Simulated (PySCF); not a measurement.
**MoO₂: frequency calculation**

System: MoO₂.
Method: UKS-based B3LYP, Mo def2-TZVP with ECP28, O def2-TZVP; non-relativistic Hamiltonian with a scalar-relativistic core potential; density fitting (PySCF 2.14.0).

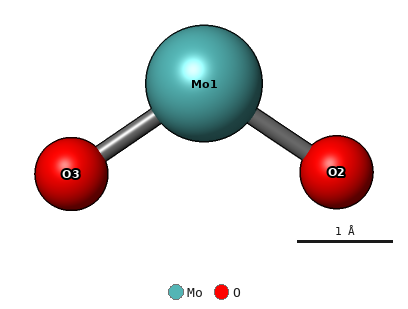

Fig. 1: The structure (ball-and-stick view, seen on its broad side; atoms are numbered from 1 in the order of the input). Sticks mark near contacts.

The input
```python
from pyscf import gto, scf, dft
mol = gto.M(atom='''
Mo    -0.000000     0.000000    -0.234079
O      1.397668    -0.000000     0.715912
O     -1.397667     0.000000     0.715913''',
    basis={'Mo': 'def2-TZVP', 'O': 'def2-TZVP'},
    ecp={'Mo': 'def2-TZVP'},
    charge=0, spin=0)
mf = dft.UKS(mol, xc='B3LYP')
mf.grids.atom_grid = (75, 302)
aux = {'Mo': 'def2-universal-JKFIT', 'O': 'def2-universal-JKFIT'}
mf = mf.density_fit(auxbasis=aux)
mf.conv_tol = 1e-09
mf.diis_space = 10
mf.max_cycle = 60
mf.verbose = 4
mf.kernel()
```

The script is an equivalent of the set-up of the self-consistent field. The run itself was carried out by a driver, which started from the orbitals of the step before it where there was one and computed the further properties.

Run on 2 threads of Arm Neoverse V1, 24 GiB of memory available, shared host.

Command:
```bash
OMP_NUM_THREADS=2 python axn.py task.json out
```

What the program printed
```
init E= -218.746606517869
  alpha nocc = 15  HOMO = -0.233515532274392  LUMO = -0.134302997662538
  beta  nocc = 15  HOMO = -0.233515503617618  LUMO = -0.134302997662538
  HOMO = -0.233515503618  LUMO = -0.134302997663  gap/eV = 2.69971
cycle= 1 E= -218.746606515332  delta_E= 2.54e-09  |g|= 8.37e-05  |ddm|= 4.9e-05
  alpha nocc = 15  HOMO = -0.233517634461951  LUMO = -0.134304779970605
  beta  nocc = 15  HOMO = -0.233517608400685  LUMO = -0.134304779970605
  HOMO = -0.233517608401  LUMO = -0.134304779971  gap/eV = 2.69972
cycle= 2 E= -218.746606476219  delta_E= 3.91e-08  |g|= 0.000329  |ddm|= 0.000192
  alpha nocc = 15  HOMO = -0.23351621066076  LUMO = -0.134303512029511
  beta  nocc = 15  HOMO = -0.233516185078702  LUMO = -0.134303512029511
  HOMO = -0.233516185079  LUMO = -0.13430351203  gap/eV = 2.69971
cycle= 3 E= -218.746606518045  delta_E= -4.18e-08  |g|= 9.58e-07  |ddm|= 0.000153
  alpha nocc = 15  HOMO = -0.233516123433404  LUMO = -0.134303451435341
  beta  nocc = 15  HOMO = -0.233516098902225  LUMO = -0.134303451435341
  HOMO = -0.233516098902  LUMO = -0.134303451435  gap/eV = 2.69971
cycle= 4 E= -218.746606518047  delta_E= -1.14e-12  |g|= 6.03e-07  |ddm|= 1.04e-06
  alpha nocc = 15  HOMO = -0.23351604780828  LUMO = -0.134303362338829
  beta  nocc = 15  HOMO = -0.233516025499419  LUMO = -0.134303362338829
  HOMO = -0.233516025499  LUMO = -0.134303362339  gap/eV = 2.69971
Extra cycle  E= -218.746606518045  delta_E= 1.88e-12  |g|= 2.37e-06  |ddm|= 1.39e-06
converged SCF energy = -218.746606518045  <S^2> = 0.95703049  2S+1 = 2.1972988
```

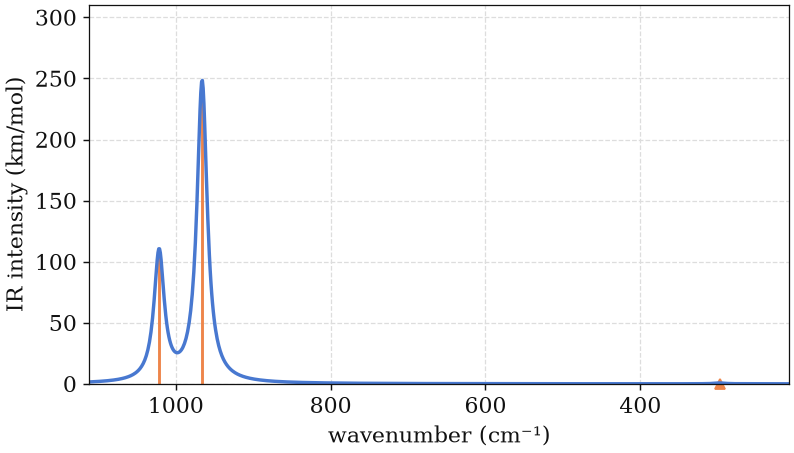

Fig. 2: Harmonic infrared spectrum, unscaled: sticks (degenerate modes added up, dark ones marked on the axis) with a Lorentzian envelope of 16 cm⁻¹ full width, scaled to the tallest stick. 3 modes from 297 to 1022 cm⁻¹, none imaginary. The strongest line is at 966 cm⁻¹ (248 km/mol). All modes, in cm⁻¹ (km/mol): 297 (0.7), 966 (248), 1022 (107).

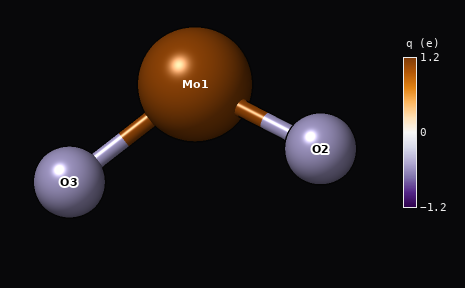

Fig. 3: Mulliken charges, as the colour of each atom (ball-and-stick view, seen at a tilt; atoms are numbered from 1 in the order of the input). By element: Mo +1.12 and O −0.56 e.

Summary

- outcome: converged
- total energy: −218.746607 hartree
- ⟨S²⟩: 0.957
- HOMO: −6.35 eV
- LUMO: −3.65 eV
- zero-point energy: 0.005206 hartree
- dipole moment: 4.30 D
- wavenumbers, lowest and highest: 297 and 1022 cm⁻¹
- wall time: 1.8 min (CPU time 2.8 min)
- peak memory: 1.1 GiB

Remarks

Checks after the run noted: the SCF density has lower symmetry than the nuclear frame; spin contamination. ⟨S²⟩ is 0.96 against 0.00 for a pure state: the solution is spin-contaminated.
